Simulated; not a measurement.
## The honeycomb GaP bilayer (AB) under a gate

How does the honeycomb GaP bilayer (AB) take up charge from its gate?

Method: plane-wave DFT, PBE-D3(BJ), built-in PAW.

### Step 1. Set-up

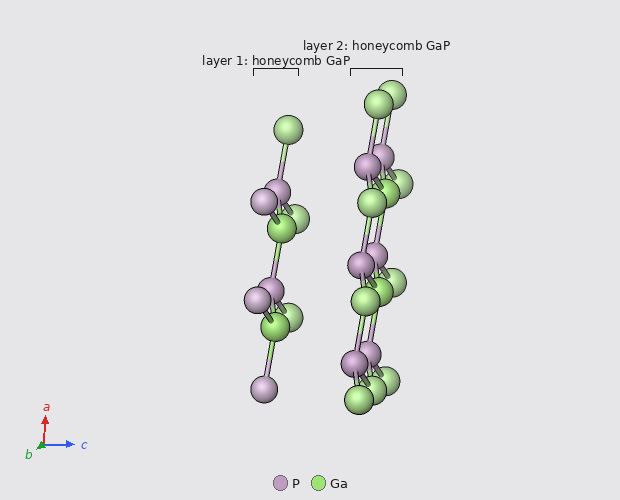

The cell as given, from the side, with the c axis across the page (phosphorus pink, gallium green). 2×1×1 cells are drawn. Some periodic images of atoms are drawn too.

The cell holds 4 atoms: 2 P and 2 Ga. Its edges and angles: a = 3.900 Å, b = 3.900 Å, c = 38.800 Å, α = 90.0°, β = 90.0°, γ = 120.0°. Regions: layer 1: honeycomb GaP, 2 atoms (1 P and 1 Ga); layer 2: honeycomb GaP, 2 atoms (1 P and 1 Ga). Vacuum lies along c.

As a file:

```cif
data_structure
_symmetry_space_group_name_H-M 'P 1'
_symmetry_Int_Tables_number 1
_cell_length_a 3.9000
_cell_length_b 3.9000
_cell_length_c 38.8000
_cell_angle_alpha 90.000
_cell_angle_beta 90.000
_cell_angle_gamma 120.000
_cell_volume 511.08
loop_
_atom_site_label
_atom_site_type_symbol
_atom_site_fract_x
_atom_site_fract_y
_atom_site_fract_z
_atom_site_occupancy
P1 P 0.66667 0.33333 0.44974 1
Ga2 Ga 0.33333 0.66667 0.46005 1
P3 P 0.00000 0.00000 0.53995 1
Ga4 Ga 0.66667 0.33333 0.55026 1
```

### Step 2. Relaxation

The starting cell is a guess, so the in-plane lattice and the atoms are relaxed first, with the slab cut off from its images along the normal.

File input.yaml:

```yaml
crystal:
  lattice:
    - [3.9, 0.0, 0.0]
    - [-1.95, 3.3774990748, 0.0]
    - [0.0, 0.0, 38.8000000004]
  atoms:
    - { symbol: P, position: [0.6666666667, 0.3333333333, 0.449742268] }
    - { symbol: Ga, position: [0.3333333333, 0.6666666667, 0.4600515464] }
    - { symbol: P, position: [0.0, 0.0, 0.5399484536] }
    - { symbol: Ga, position: [0.6666666667, 0.3333333333, 0.550257732] }
  periodic: [true, true, false]
kpoints:
  mp_grid: { grid: [12, 12, 1] }
hamiltonian:
  xc: pbe
  dispersion: d3bj
scf:
  occupations: { method: fermi_dirac, width: 0.05 }
  convergence: { dr2_threshold: 1.0e-09 }
relax:
  f_tol: 0.004
  max_steps: 90
  cell: {}
output:
  write_potential: true
  write_density: true
  volumetric_format: npy
```

Started as:

```sh
> dft run input.yaml --threads 4 --pin off --max-ram 16384MiB --backend cpu --events-out ev --progress --plain --runs-dir out
```

Numbers of over 12 decimals in the logs are rounded to 6 here.

What it wrote:

```text
Warning: relax.cell: scf.convergence.dr2_threshold = 1e-9 eV is looser than the 2.07028621612e-10 eV advised for a relaxation that steers and ends on the stress (1e-10 eV for each atom of the cell: 4, times the square of relax.cell.stress_2d_tol = 0.05 N/m over 13.9 Å (the atoms' height at the walk's start and 5 Å past either face), 3.597e-2 GPa, over a crystal's default 0.05). What an SCF threshold leaves in a stress goes as its square root, and in the free energy as the threshold itself, and one threshold admits the most on a small cell: [figures from the program's tests cut] Set scf.convergence.dr2_threshold to 2.07028621612e-10 eV or tighter. [rest of the remark cut]
Engine: dft, aarch64-unknown-linux-gnu
Pseudopotentials: kind: paw
Pseudopotential: P, paw, valence charge 5, recommended cutoff 420 eV (normal), P.paw
Pseudopotential: Ga, paw, valence charge 13, recommended cutoff 420 eV (normal), Ga.paw
Functional definition: PBE
  parameter kappa = 0.804
  parameter beta = 0.066725
  exchange = pbe_x(kappa = kappa, mu = beta*pi^2/3)
  correlation = pbe_c(beta = beta)
Crystal: 4 atoms, lattice volume = 511.083 Å³
Basis set: ecut = 420 eV, 10101 PW (Γ), exchange–correlation on 54×54×540 points (8 copies of the dense FFT grid, shifted against one another)
Bands: 22, of which v1, the nominal top of the filled ones, is band 18 counted from 1 (17 counted from 0)
Symmetry: 6 space group operations
Space group: P3m1 (ITA 156), of the structure as read, at distance tolerance 8.0e-5 Å
k-points: 19 of 144 (time reversal used)
Non-local potential: P, projectors of the file, l = 0: 2, l = 1: 2, l = 2: 2
Non-local potential: Ga, projectors of the file, l = 0: 2, l = 1: 2, l = 2: 3, l = 3: 1
PAW form: soft (Blöchl's): semilocal exchange-correlation on the pseudo side does not see the compensation charge
PAW one-centre angular grid: P, 110 points (default); XC on 64 Gauss nodes
PAW one-centre angular grid: Ga, 590 points (default); XC on 64 Gauss nodes
Initial density: superposition of atomic densities (neutral atoms: chi_scale 0, normalization atom), corrected by the library's trained network
Initial wavefunctions: pseudopotential atomic-orbital guess
Functional: x = pbe(κ = 0.804, μ = 0.219515), c = pbe(β = 0.066725)
SCF iter   1: F=—  HF=-9078.142722 eV  |F-HF|=—  |Δ(HF+E_count)|=         —  Δρ=1.53e-3  dr2=2.14e-2  ethr=1.77e-3  ⟨swp⟩=12.7  Hψ=3259  notcnv=0
preconditioner: auto → Resta (q_TF=auto, 1.753 Å⁻¹)  ε∞=1.5  [insulator: Δε(μ)=1.300 eV  Ē_g=13.289 eV  σ=0.050 eV  W_gap=1.00  n_scr=20 (ndim 8)  ℏωp=9.9 eV  f_vac=0.788  D(μ)=0.00/eV (n_scr^D=0)  ε∞_Penn≈1.5  vacuum switching on, ρ_ref=1.3e-2 e/Å³]
SCF iter   2: F=—  HF=-9078.138732 eV  |F-HF|=—  |Δ(HF+E_count)|=   3.99e-3  Δρ=6.67e-4  dr2=7.62e-3  ethr=5.94e-5  ⟨swp⟩=3.3  Hψ=1086  notcnv=0
SCF iter   3: F=—  HF=-9078.139183 eV  |F-HF|=—  |Δ(HF+E_count)|=   4.51e-4  Δρ=4.14e-4  dr2=6.54e-3  ethr=2.12e-5  ⟨swp⟩=3.8  Hψ=898  notcnv=0
SCF iter   4: F=—  HF=-9078.138682 eV  |F-HF|=—  |Δ(HF+E_count)|=   5.01e-4  Δρ=1.66e-4  dr2=3.73e-4  ethr=1.82e-5  ⟨swp⟩=2.3  Hψ=570  notcnv=0
SCF iter   5: F=—  HF=-9078.138739 eV  |F-HF|=—  |Δ(HF+E_count)|=   5.64e-5  Δρ=7.89e-5  dr2=4.25e-5  ethr=1.04e-6  ⟨swp⟩=3.3  Hψ=820  notcnv=0
SCF iter   6: F=—  HF=-9078.138796 eV  |F-HF|=—  |Δ(HF+E_count)|=   5.75e-5  Δρ=2.54e-5  dr2=2.99e-6  ethr=1.18e-7  ⟨swp⟩=2.4  Hψ=645  notcnv=0
SCF iter   7: F=—  HF=-9078.138803 eV  |F-HF|=—  |Δ(HF+E_count)|=   6.92e-6  Δρ=7.55e-6  dr2=3.11e-7  ethr=8.30e-9  ⟨swp⟩=2.7  Hψ=820  notcnv=0
SCF iter   8: F=—  HF=-9078.138804 eV  |F-HF|=—  |Δ(HF+E_count)|=   7.06e-7  Δρ=2.36e-6  dr2=2.87e-8  ethr=8.64e-10  ⟨swp⟩=2.9  Hψ=841  notcnv=0
SCF iter   9: F=—  HF=-9078.138804 eV  |F-HF|=—  |Δ(HF+E_count)|=   1.83e-7  Δρ=7.84e-7  dr2=2.62e-9  ethr=7.96e-11  ⟨swp⟩=3.1  Hψ=890  notcnv=0
SCF iter  10: F=-9078.138804 eV  HF=-9078.138804 eV  |F-HF|=3.94e-9  |Δ(HF+E_count)|=   2.10e-8  Δρ=2.18e-7  dr2=2.09e-10  ethr=2.78e-12  ⟨swp⟩=11.0  Hψ=3371  notcnv=0
SCF 1 converged in 10 iterations: F = -9078.138804 eV  dr2 = 2.09e-10
  greatest PAW one-centre occupation: 0.995 electrons in one spin orbital (limit 2), on the Ga atom at site 3 (counted from 0), in its partial waves of l = 2
relax step   1: F+E_penalty+E_count = -9078.13880383 eV  Δ(F+E_penalty+E_count) = +0.000e0 eV  max|allowed force component| = 6.067e-2 eV/Å  Δτ_max = 0.0000 Å  P = -0.988 N/m  Ω = 511.083 Å³  fix = [c, alpha, beta]  reactions: c -0.000 N/m  (10 SCF iters, accepted)
Crystal: 4 atoms, lattice volume = 507.592 Å³
Basis set: ecut = 420 eV, 10005 PW (Γ), exchange–correlation on 54×54×540 points (8 copies of the dense FFT grid, shifted against one another)
Initial density: handed on by an earlier stage of this run
Initial wavefunctions: those handed on with the density
iter 1 solved again at ethr=1.78e-4 eV; its pass at ethr=3.10e-3 eV (dr2=6.41e-2 eV) is discarded
SCF iter   1: F=—  HF=-9078.143590 eV  |F-HF|=—  |Δ(HF+E_count)|=         —  Δρ=3.59e-3  dr2=6.69e-2  ethr=1.78e-4  ⟨swp⟩=2.3  Hψ=3326  notcnv=0
preconditioner: auto → Resta (q_TF=auto, 1.755 Å⁻¹)  ε∞=1.6  [insulator: Δε(μ)=1.394 eV  Ē_g=13.321 eV  σ=0.050 eV  W_gap=1.00  n_scr=20 (ndim 8)  ℏωp=9.9 eV  f_vac=0.778  D(μ)=0.00/eV (n_scr^D=0)  ε∞_Penn≈1.6  vacuum switching on, ρ_ref=1.3e-2 e/Å³]
SCF iter   2: F=—  HF=-9078.139450 eV  |F-HF|=—  |Δ(HF+E_count)|=   4.14e-3  Δρ=1.72e-3  dr2=2.72e-2  ethr=1.78e-4  ⟨swp⟩=4.5  Hψ=1015  notcnv=0
SCF iter   3: F=—  HF=-9078.136265 eV  |F-HF|=—  |Δ(HF+E_count)|=   3.18e-3  Δρ=1.14e-3  dr2=4.05e-3  ethr=7.55e-5  ⟨swp⟩=3.1  Hψ=645  notcnv=0
SCF iter   4: F=—  HF=-9078.137417 eV  |F-HF|=—  |Δ(HF+E_count)|=   1.15e-3  Δρ=4.25e-4  dr2=4.01e-3  ethr=1.13e-5  ⟨swp⟩=2.7  Hψ=943  notcnv=0
SCF iter   5: F=—  HF=-9078.136953 eV  |F-HF|=—  |Δ(HF+E_count)|=   4.65e-4  Δρ=9.43e-5  dr2=4.69e-5  ethr=1.11e-5  ⟨swp⟩=2.0  Hψ=493  notcnv=0
SCF iter   6: F=—  HF=-9078.137005 eV  |F-HF|=—  |Δ(HF+E_count)|=   5.19e-5  Δρ=6.18e-5  dr2=1.02e-5  ethr=1.30e-7  ⟨swp⟩=3.1  Hψ=898  notcnv=0
SCF iter   7: F=—  HF=-9078.137002 eV  |F-HF|=—  |Δ(HF+E_count)|=   2.37e-6  Δρ=1.84e-5  dr2=1.03e-6  ethr=2.84e-8  ⟨swp⟩=2.9  Hψ=868  notcnv=0
SCF iter   8: F=—  HF=-9078.137012 eV  |F-HF|=—  |Δ(HF+E_count)|=   1.02e-5  Δρ=3.36e-6  dr2=1.01e-7  ethr=2.85e-9  ⟨swp⟩=2.7  Hψ=823  notcnv=0
SCF iter   9: F=—  HF=-9078.137012 eV  |F-HF|=—  |Δ(HF+E_count)|=   3.17e-9  Δρ=1.18e-6  dr2=6.29e-9  ethr=2.81e-10  ⟨swp⟩=3.1  Hψ=830  notcnv=0
[...]
SCF iter   2: F=—  HF=-9078.145527 eV  |F-HF|=—  |Δ(HF+E_count)|=   2.65e-3  Δρ=1.39e-3  dr2=1.45e-2  ethr=1.11e-4  ⟨swp⟩=4.2  Hψ=1009  notcnv=0
SCF iter   3: F=—  HF=-9078.143885 eV  |F-HF|=—  |Δ(HF+E_count)|=   1.64e-3  Δρ=9.19e-4  dr2=2.02e-3  ethr=4.04e-5  ⟨swp⟩=2.2  Hψ=586  notcnv=0
SCF iter   4: F=—  HF=-9078.144649 eV  |F-HF|=—  |Δ(HF+E_count)|=   7.64e-4  Δρ=2.74e-4  dr2=2.02e-3  ethr=5.62e-6  ⟨swp⟩=3.6  Hψ=905  notcnv=0
SCF iter   5: F=—  HF=-9078.144414 eV  |F-HF|=—  |Δ(HF+E_count)|=   2.35e-4  Δρ=7.13e-5  dr2=2.53e-5  ethr=5.61e-6  ⟨swp⟩=2.1  Hψ=476  notcnv=0
SCF iter   6: F=—  HF=-9078.144439 eV  |F-HF|=—  |Δ(HF+E_count)|=   2.46e-5  Δρ=4.07e-5  dr2=6.39e-6  ethr=7.02e-8  ⟨swp⟩=3.1  Hψ=849  notcnv=0
SCF iter   7: F=—  HF=-9078.144440 eV  |F-HF|=—  |Δ(HF+E_count)|=   1.29e-6  Δρ=1.37e-5  dr2=6.80e-7  ethr=1.77e-8  ⟨swp⟩=2.3  Hψ=782  notcnv=0
SCF iter   8: F=—  HF=-9078.144447 eV  |F-HF|=—  |Δ(HF+E_count)|=   7.23e-6  Δρ=3.06e-6  dr2=1.43e-7  ethr=1.89e-9  ⟨swp⟩=3.1  Hψ=866  notcnv=0
SCF iter   9: F=—  HF=-9078.144447 eV  |F-HF|=—  |Δ(HF+E_count)|=   2.31e-8  Δρ=1.07e-6  dr2=8.11e-9  ethr=3.96e-10  ⟨swp⟩=2.4  Hψ=706  notcnv=0
SCF iter  10: F=—  HF=-9078.144447 eV  |F-HF|=—  |Δ(HF+E_count)|=   7.09e-9  Δρ=5.74e-7  dr2=1.45e-9  ethr=2.25e-11  ⟨swp⟩=3.3  Hψ=966  notcnv=0
SCF iter  11: F=-9078.144447 eV  HF=-9078.144447 eV  |F-HF|=1.98e-10  |Δ(HF+E_count)|=  8.40e-10  Δρ=2.06e-7  dr2=5.29e-10  ethr=2.78e-12  ⟨swp⟩=10.3  Hψ=3260  notcnv=0
SCF 3 converged in 11 iterations: F = -9078.144447 eV  dr2 = 5.29e-10
relax step   3: F+E_penalty+E_count = -9078.14444724 eV  Δ(F+E_penalty+E_count) = -5.643e-3 eV  max|allowed force component| = 1.856e-2 eV/Å  Δτ_max = 0.0376 Å  P = +0.324 N/m  Ω = 503.437 Å³  energy of the carried Pulay correction = +2.963e-4 eV  fix = [c, alpha, beta]  reactions: c +0.000 N/m  (11 SCF iters, accepted)
[...]
relax step   4: F+E_penalty+E_count = -9078.14484407 eV  Δ(F+E_penalty+E_count) = -3.968e-4 eV  max|allowed force component| = 8.447e-3 eV/Å  Δτ_max = 0.0050 Å  P = -0.000 N/m  Ω = 505.186 Å³  energy of the carried Pulay correction = +2.282e-4 eV  fix = [c, alpha, beta]  reactions: c -0.000 N/m  (8 SCF iters, accepted)
[...]
relax step   5: F+E_penalty+E_count = -9078.14488346 eV  Δ(F+E_penalty+E_count) = -3.939e-5 eV  max|allowed force component| = 4.322e-3 eV/Å  Δτ_max = 0.0097 Å  P = +0.004 N/m  Ω = 505.227 Å³  energy of the carried Pulay correction = +2.266e-4 eV  fix = [c, alpha, beta]  reactions: c +0.000 N/m  (8 SCF iters, accepted)
[...]
relax step   6: F+E_penalty+E_count = -9078.14489197 eV  Δ(F+E_penalty+E_count) = -8.511e-6 eV  max|allowed force component| = 3.259e-4 eV/Å  Δτ_max = 0.0024 Å  P = +0.000 N/m  Ω = 505.249 Å³  energy of the carried Pulay correction = +2.257e-4 eV  fix = [c, alpha, beta]  reactions: c +0.000 N/m  (7 SCF iters, accepted)
Initial wavefunctions: pseudopotential atomic-orbital guess (no wavefunctions were taken with the density)
iter 1 solved again at ethr=5.68e-7 eV; its pass at ethr=3.10e-3 eV (dr2=2.04e-4 eV) is discarded
SCF iter   1: F=—  HF=-9078.144657 eV  |F-HF|=—  |Δ(HF+E_count)|=         —  Δρ=5.85e-6  dr2=4.82e-8  ethr=5.68e-7  ⟨swp⟩=4.7  Hψ=4847  notcnv=0
eigensolver tolerance schedule: the retry pair's looser diagonalisation over-reported the residual by 4237.82 of it (diagonalisation noise at 3.48 of the residual, at the tolerance the schedule requests for it); recorded, not acted on — ethr = c·dr2/N_el stays at c = 1.0e-1
preconditioner: auto → Resta (q_TF=auto, 1.757 Å⁻¹)  ε∞=1.6  [insulator: Δε(μ)=1.347 eV  Ē_g=13.323 eV  σ=0.050 eV  W_gap=1.00  n_scr=20 (ndim 8)  ℏωp=9.9 eV  f_vac=0.785  D(μ)=0.00/eV (n_scr^D=0)  ε∞_Penn≈1.6  vacuum switching on, ρ_ref=1.3e-2 e/Å³]
SCF iter   2: F=—  HF=-9078.144672 eV  |F-HF|=—  |Δ(HF+E_count)|=   1.52e-5  Δρ=3.99e-6  dr2=2.89e-8  ethr=1.34e-10  ⟨swp⟩=4.6  Hψ=1440  notcnv=0
SCF iter   3: F=—  HF=-9078.144672 eV  |F-HF|=—  |Δ(HF+E_count)|=   2.27e-8  Δρ=7.72e-7  dr2=8.98e-9  ethr=8.03e-11  ⟨swp⟩=2.0  Hψ=759  notcnv=0
SCF iter   4: F=—  HF=-9078.144672 eV  |F-HF|=—  |Δ(HF+E_count)|=   1.36e-9  Δρ=4.22e-7  dr2=8.36e-9  ethr=2.49e-11  ⟨swp⟩=3.0  Hψ=841  notcnv=0
SCF iter   5: F=-9078.144672 eV  HF=-9078.144672 eV  |F-HF|=1.46e-11  |Δ(HF+E_count)|=   1.10e-9  Δρ=1.50e-7  dr2=9.91e-11  ethr=2.78e-12  ⟨swp⟩=14.1  Hψ=3914  notcnv=0
SCF 7 converged in 5 iterations: F = -9078.144672 eV  dr2 = 9.91e-11
relax step   7: F+E_penalty+E_count = -9078.14467215 eV  Δ(F+E_penalty+E_count) = +2.198e-4 eV  max|allowed force component| = 3.380e-4 eV/Å  Δτ_max = 0.0000 Å  P = -0.001 N/m  Ω = 505.249 Å³  fix = [c, alpha, beta]  reactions: c -0.000 N/m  stress off target by 8.29e-4 N/m on what of the cell is left free  SCF on the basis re-selected at this cell (its energy is not comparable with the rows above)  (5 SCF iters)
basis re-selected at this cell: Δ(F+E_penalty+E_count) = +2.198e-4 eV, ΔP = -0.001 N/m vs the last step (what re-selecting the basis moved, of the pressure what is left beyond the Pulay correction that the steps carried, after the strain that the cell walked since its last selection, with what the two solves' SCF thresholds leave and, on support functions, any second-order correction that the steps lacked; it is no m [...]
SCF converged after 5 iterations
Free energy (F): -9078.144672 eV
Harris-Foulkes:  -9078.144672 eV  (|F-HF|=1.46e-11)
Internal energy: -9078.144672 eV  (E = F + TS)
E sigma→0 (E₀):  -9078.144672 eV
Entropy (-TS):   -0.000000 eV (-0.000 meV/atom)
Fermi energy:    -4.600877 eV
--- Per-component energies (eV) ---
  E_band       = -552.328659
  E_kinetic    = 368.901016
  E_local      = -72934.751692  (includes V_loc(G=0)·N_el)
  E_nonlocal   = 916.123272
  E_hartree    = 36083.220673
  E_xc         = -259.492937
  E_vxc        = -234.974935  (∫ρ·V_xc dr)
  E_paw        = -5114.432513  (= ΣΔE_a)
  E_vpaw       = -834.067658  (= ΣTr[D̂ρ^β])
  E_aug_tail   = -0.000219  (compensation charges beyond the density's cutoff)
  E_ewald      = 31863.066523
  E_disp       = -0.778794  (pairwise vdW)
  E_smearing   = -0.000000  (= −TS)
  E_closure    = 0.000000  (closes the sum)
  Σ components = -9078.144672   (vs F -9078.144672, Δ=0.00e0)
--- Forces (eV/Å), atoms counted from 1 ---
  atom   1  P     -0.00000000     0.00000000    -0.00002778
  atom   2  Ga     0.00000000    -0.00000000    -0.00025775
  atom   3  P     -0.00000000     0.00000000    -0.00005300
  atom   4  Ga     0.00000000    -0.00000000     0.00033776
  max |Σ_I F_I| component: 7.66e-7 eV/Å
--- 2D stress c σ (N/m, compression-positive) ---
       -0.000829      -0.000000       0.000000
       -0.000000      -0.000829      -0.000000
        0.000000      -0.000000      -0.000000
  P = ½ c Tr σ = -0.0008 N/m
--- Band table (eV; the first three rows and the last of 19) ---
  k-point 0: bands = [... 14 lower, -6.1209, -6.1209, -5.5299, -5.5299, -3.8252, -3.3305, -1.7367, -0.8930]
  k-point 1: bands = [... 14 lower, -6.5538, -6.2674, -6.1643, -5.6647, -3.2720, -2.7570, -1.6606, -0.9896]
  k-point 2: bands = [... 14 lower, -7.4712, -6.6143, -6.3206, -5.9905, -2.7811, -2.2592, -1.5780, -0.7187]
  k-point 18: bands = [... 14 lower, -9.3196, -8.7402, -5.7142, -5.3326, -3.3054, -3.2265, 0.5220, 0.5699]
  the weakly bound empty levels are not read free of the cell's end (no_gap_told)
--- Relaxed structure (6 steps of the walk, 5 accepted, 1 SCFs on fresh bases) ---
  F+E_penalty+E_count = -9078.14467215 eV   max|allowed force component| = 3.380e-4 eV/Å   (the final SCF, on the basis selected at the relaxed cell)
  cell:  # Å, volume = 505.2490 Å³
    - [3.877676, 0, 0]
    - [-1.938838, 3.358166, 0]
    - [0, 0, 38.8000000004]
  atoms:
    - { symbol: P, position: [0.666667, 0.333333, 0.448728] }
    - { symbol: Ga, position: [0.333333, 0.666667, 0.459835] }
    - { symbol: P, position: [-2.296095436895024e-17, -1.816633311904039e-17, 0.540742] }
    - { symbol: Ga, position: [0.666667, 0.333333, 0.550694] }
```

Wall time 40 s (4 threads of Arm Neoverse V1, shared host); peak memory 0.79 GiB; 2.6 min of CPU time.

Step by step:

```tsv
step	energy less that of the first step (eV)	largest force component (eV/Å)	volume (Å³)
1	0.0000	0.0607	511.08
2	0.0018	0.0535	507.59
3	-0.0056	0.0186	503.44
4	-0.0060	0.0084	505.19
5	-0.0061	0.0043	505.23
6	-0.0061	0.0003	505.25
7*	-0.0059	0.0003	505.25
```

Relaxation steps marked * repeat the geometry before them on a plane-wave basis chosen anew for their cell, so energy and pressure can jump there. Relaxation step 2 was tried and not accepted.

Forces are held to the 6 operations that the run works with; a distortion that breaks them can't arise in this run.

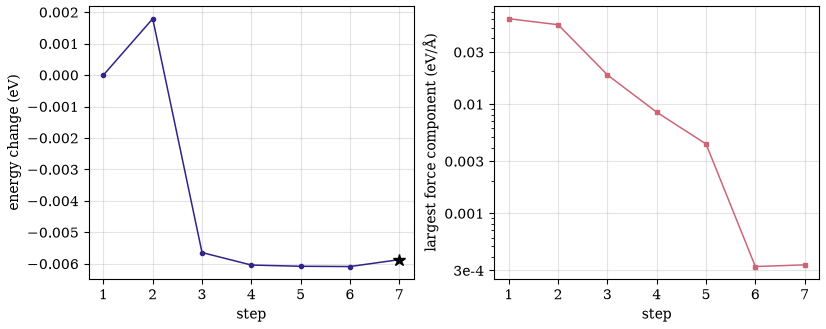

Energy and largest force along the relaxation. Stars mark steps on a basis chosen anew.

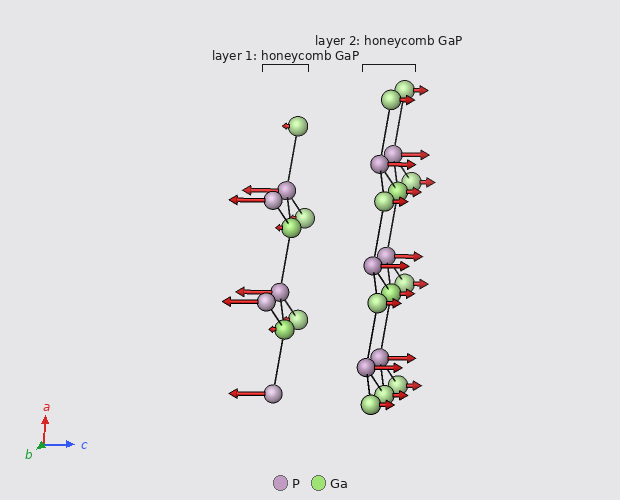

Displacements in the relaxation, exaggerated, measured against the changing cell; the longest in the cell stands for 0.04 Å. 2×1×1 cells are drawn. Some periodic images of atoms are drawn too.

```tsv
cell as run	before	after	change
a (Å)	3.900	3.878	-0.6 %
b (Å)	3.900	3.878	-0.6 %
```

The atoms that moved most (Å, along periodic axes as changes of fractional coordinates times the final cell, across vacuum about the mean position):

```tsv
atom	dx	dy	dz	length
P1	0.000	0.000	-0.039	0.039
P3	0.000	0.000	0.031	0.031
Ga4	0.000	0.000	0.017	0.017
Ga2	0.000	0.000	-0.008	0.008
```

The relaxed structure:

```xyz
4
Lattice="3.8777 0.0000 0.0000 -1.9388 3.3582 0.0000 0.0000 0.0000 38.8000" Properties=species:S:1:pos:R:3
P     1.9388    1.1194   17.4107
Ga    0.0000    2.2388   17.8416
P     0.0000    0.0000   20.9808
Ga    1.9388    1.1194   21.3669
```

The lattice constant a goes from 3.900 to 3.878 Å.

(Part 1 of 3 ends here.)

[Logs are printed without paths, hosts, clocks, repeated set-up lines and the standing remarks that a program may print on its own settings, such as how far it seeks lower states.]

[Hosts, paths, dates, database ids (printed as entryN), source tags and the programs' standing remarks are cut or masked in the printed files.]

[Maps of the electrostatic potential energy from the program leave out the sawtooth potential of an applied field or a dipole correction, so their vacuum need not be flat; planar profiles and work functions include it.]
